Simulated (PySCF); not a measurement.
Run report: BH$_{3}$S, frequency calculation

The run: frequency calculation of BH$_{3}$S. Method and program: RKS PBE0-D4/def2-TZVP, density fitting (PySCF 2.14.0).

The geometry comes from this level: PBE0-D4/def2-TZVP.

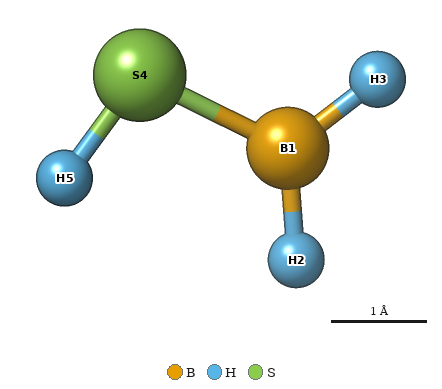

**Figure 1.** The structure as given in the input (ball-and-stick view, seen at a tilt; atoms are numbered from 1 in the order of the input). Bond lengths as drawn: B–H 1.19 Å, B–S 1.76 Å and H–S 1.34 Å.

**Results in brief**

- outcome: converged
- total energy: −11556.5528 eV
- hardware: 4 threads of Arm Neoverse V1, 23 GiB of memory available, shared host
- wall time: 25 s (CPU time 87 s)
- peak memory: 1.2 GiB

**The input**
```python
import json, numpy as np
from pyscf import gto, scf, dft, mp, cc
EV, BOHR = 27.211386245988, 0.529177210903
mol = gto.M(atom="""
B -0.746144 -0.435077 -0.152018
H -0.344805 -1.332945 -0.822419
H -1.451097 0.424516 -0.580888
S -0.324919 -0.301695 1.556440
H 0.445349 -1.397147 1.675407
""", basis="def2-tzvp", charge=0, spin=0, max_memory=7225, verbose=0)
def mean_field(mol, dm=None):
    mf = dft.RKS(mol, xc="pbe0").density_fit()
    mf.conv_tol = 1e-9; mf.grids.level = 4
    mf.kernel(dm0=dm)
    if not mf.converged: mf = mf.newton().run(mf.mo_coeff, mf.mo_occ)
    assert mf.converged
    return mf
def d4(mol):
    from pyscf.dispersion.dftd4 import DFTD4Dispersion
    real = gto.M(atom=[(mol.atom_pure_symbol(i), mol.atom_coord(i)) for i in range(5)], unit='B', charge=mol.charge, spin=None, basis='def2-svp', verbose=0)
    r = DFTD4Dispersion(real, xc="pbe0", atm=True).get_dispersion(grad=True); return r["energy"], r["gradient"]
def energy_and_gradient(mol, dm=None):
    mf = mean_field(mol, dm); e, g = d4(mol)
    return mf, (mf.e_tot + e) * EV, (mf.nuc_grad_method().kernel()[:5] + g) * EV / BOHR
out = {}
from pyscf.hessian import thermo
mf = mean_field(mol); n = mol.natm; h = mf.Hessian().kernel(); x0 = mol.atom_coords()
for i in range(n):
    for a in range(3):
        g = []
        for s in (1, -1):
            x = x0.copy(); x[i, a] += s * 0.005; g.append(d4(mol.set_geom_(x, unit='B', inplace=False))[1])
        h[i, :, a, :] += (g[0] - g[1]) / 0.01
for i in range(n): h[i, i] -= h[i].sum(0)  # translational sum rule: the analytic Hessian lacks the grid's response
w = thermo.harmonic_analysis(mol, h, imaginary_freq=False)['freq_wavenumber']; r = w[w > 0] * 1.239842e-4; T = [298.15, 498.15, 698.15, 898.15]
print("Vibrations: " + " ".join(f"{a:.2f}" for a in w) + f" cm⁻¹, zero-point energy {r.sum() / 2:.6f} eV")
A = [r.sum() / 2 + 8.617333e-5 * t * np.log(1 - np.exp(-r / 8.617333e-5 / t)).sum() for t in T]
out.update(energy=(mf.e_tot + d4(mol)[0]) * EV, converged=True, hessian=(h.transpose(0, 2, 1, 3).reshape(3 * n, -1) * EV / BOHR**2).round(5).tolist(), temperatures=T, free_energy=A)
out['s2'] = mf.spin_square()[0]; out['nelec'] = mol.nelec
print(f"Total energy {out['energy']:.6f} eV, <S^2> {out['s2']:.4f}")
json.dump(out, open("out.json", "w"), default=float)
```

Launched with:
```bash
OMP_NUM_THREADS=4 python run.py
```

**Output**
```
Vibrations: 661.32 667.19 830.82 943.29 965.91 1196.99 2611.58 2696.03 2719.64 cm⁻¹, zero-point energy 0.824047 eV
Total energy -11556.552779 eV, <S^2> 0.0000
```

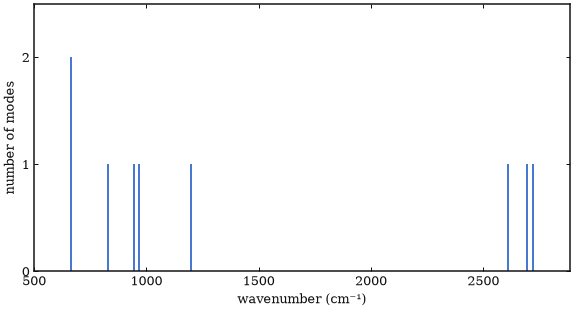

**Figure 2.** Harmonic vibrational wavenumbers from the force constants; neighbouring modes closer than 9 cm⁻¹ are counted in one stick. 9 modes from 661 to 2720 cm⁻¹, none imaginary.
